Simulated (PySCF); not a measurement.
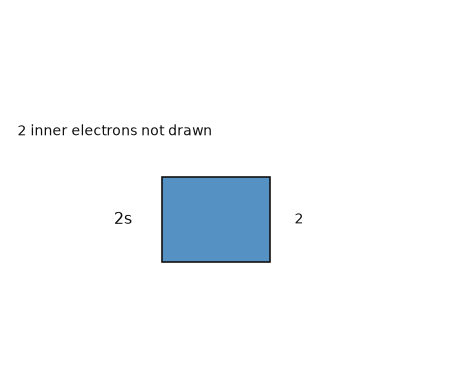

Figure 1. The outer shells of the nominal configuration: a box for each of the 2l + 1 orbitals, shaded by the share of the shell that is filled, with the electron count at the right.

Atomic calculation, with input and output: P¹¹⁺

- system: P¹¹⁺, configuration 1s2 2s2, multiplicity 1.
- method: unrestricted HF, even-tempered 19s9p6d5f5g, spin-free X2C-1e, Gaussian nucleus (PySCF)

**The input**
```python
from pyscf import gto, scf, dft, mp, cc
mol = gto.M(atom="P 0 0 0", charge=11, spin=0, symmetry="D2h",
            basis=gto.etbs([(0, 19, 1.6, 2.2), (1, 9, 2.5, 2.4), (2, 6, 7.5, 2.4), (3, 5, 11, 2.4), (4, 5, 17, 2.4)]),
            nucmod="G")
mf = scf.UHF(mol).sfx2c1e()
mf.irrep_nelec = {'Ag': (2, 2)}
mf.kernel()
```

The script is an equivalent of what the driver set up; the driver started from orbitals of its own, so the log can be shorter than this script's would be, and it computed the properties (radii, ⟨L²⟩, response) afterwards. It held the occupations shell by shell, which the script's counts by irreducible representation don't always enforce.

**The program's output (extracts)**
```
damping factor = 0
level_shift factor = 0
DIIS = <class 'pyscf.scf.diis.CDIIS'>
diis_start_cycle = 1
diis_space = 10
diis_damp = 0
SCF conv_tol = 1e-09
SCF conv_tol_grad = None
number electrons alpha = 2  beta = 2
cycle= 1 E= -259.258753571042  delta_E= -1.71e-13  |g|= 4.28e-08  |ddm|= 3.56e-07
converged SCF energy = -259.258753571042  <S^2> = 6.6613381e-16  2S+1 = 1
```

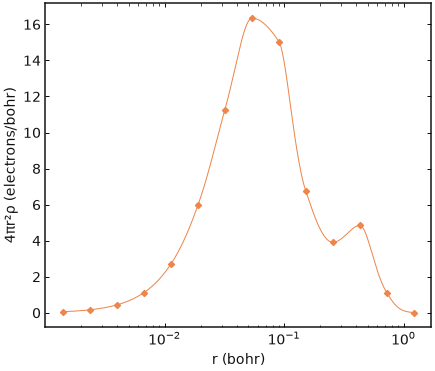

Figure 2. Spherically averaged radial density 4πr²ρ of the mean field; markers are the stored points, which are sparse, and the line is a monotone interpolation between them. The largest stored value is 16.3 electrons/bohr at r = 0.054 bohr. Root-mean-square radii of the shells: 1s 0.118, 2s 0.480 bohr.

**Summary**

| quantity | value |
| --- | --- |
| outcome | converged |
| total energy | −259.258754 hartree |
| SCF iterations | 1 |
| hardware | 1 CPU thread, shared host |
| CPU time | 6 s (integrals apart) |
